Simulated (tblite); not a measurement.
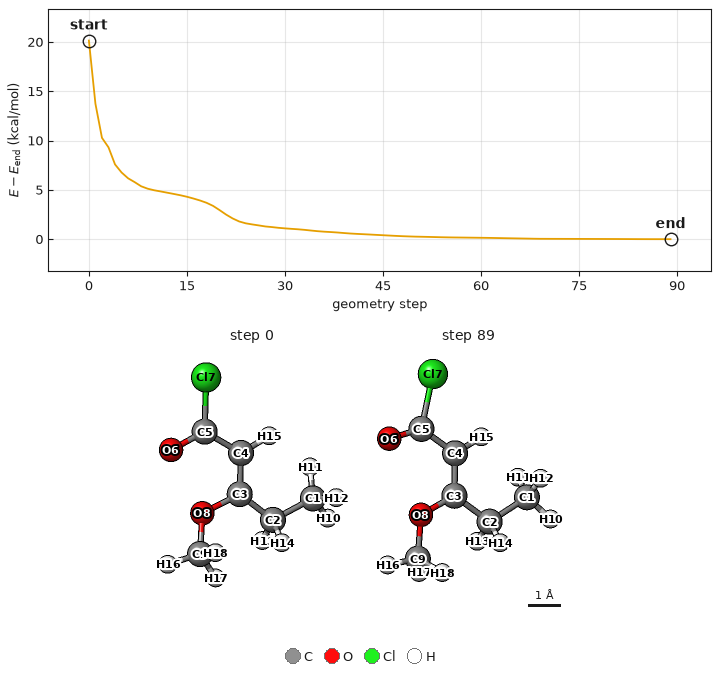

First and last geometry of a relaxation of C6H9ClO2, with the history of the run. A ball-and-stick model, seen at a tilt.

The calculation used GFN2-xTB geometry optimisation, gas phase (tblite 0.8.0). 

Question: What do the curves and the structures tell?

Answer: It converged. Over 89 geometry steps the energy falls by 20.1 kcal/mol. The atom that moves furthest after the best rigid fit is H18 (0.89 Å). By element the largest moves are H 0.89 Å, Cl 0.52 Å, O 0.43 Å, C 0.22 Å. Among the contacts that change: C5–O6 1.261 → 1.189 Å, C2–C3 1.447 → 1.502 Å, C3–O8 1.389 → 1.335 Å, C5–Cl7 1.751 → 1.804 Å. Bond angles that change, for instance: C4–C5–Cl7 119.4° → 110.2°, O8–C9–H16 113.8° → 105.1°, C4–C5–O6 123.5° → 131.5°. Among other motions, groups turn about C3–O8 by about 35°, C1–C2 by about 35°.

Cost: the GFN2-xTB geometry optimisation behind this (18 atoms in its input) took 0.57 s (wall time) on one thread of Arm Neoverse V2, with a peak memory of 0.17 GiB. The host was shared with other jobs.
